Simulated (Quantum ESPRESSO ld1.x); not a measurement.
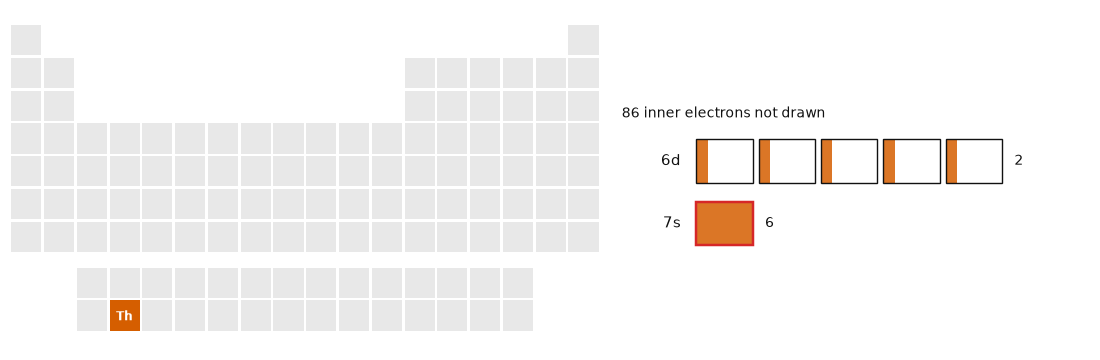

Left, the place of thorium in the periodic table; right, the outer shells as the input fills them: a box for each of the 2l + 1 orbitals, shaded by the share of the shell that is filled, with the electron count at the right; red boxes mark what can't be (7s).

# Run report: Th, atomic calculation

System: Th, configuration typed as [Rn] 6d2 7s2 7s4.
Method: radial all-electron Kohn-Sham run of Quantum ESPRESSO ld1.x with rel=0, dft='PZ' as typed.

The input:
```
 &input
    zed=90.0,
    iswitch=1,
    rel=0,
    dft='PZ',
    config='[Rn] 6d2 7s2 7s4',
    prefix='ld1',
    max_out_wfc=37,
    file_charge='ld1.rho',
 /
```

Launched with:
```bash
OMP_NUM_THREADS=1 ld1.x < ld1.in > ld1.out
```

Log:
```
     Program LD1 v.7.5 starts

 %%%%%%%%%%%%%%%%%%%%%%%%%%%%%%%%%%%%%%%%%%%%%%%%%%%%%%%%%%%%%%%%%%%%%%%%%%%%%%
     Error in routine el_config (18):
     wrong occupancy:4
 %%%%%%%%%%%%%%%%%%%%%%%%%%%%%%%%%%%%%%%%%%%%%%%%%%%%%%%%%%%%%%%%%%%%%%%%%%%%%%

     stopping ...
```

What the run reported:

| quantity | value |
| --- | --- |
| outcome | refused by the program |
| hardware | 1 CPU thread, shared host |

Diagnosis:

This input holds a deliberate fault: overfilled shell. The program refused the input: “Error in routine el_config (18): wrong occupancy:4”.

Timing: the run behind this lasted 0.54 s of wall time on one thread of Intel Xeon at 2.6 GHz. The machine was shared with other jobs, which can slow a run. The version of Quantum ESPRESSO was 7.5.
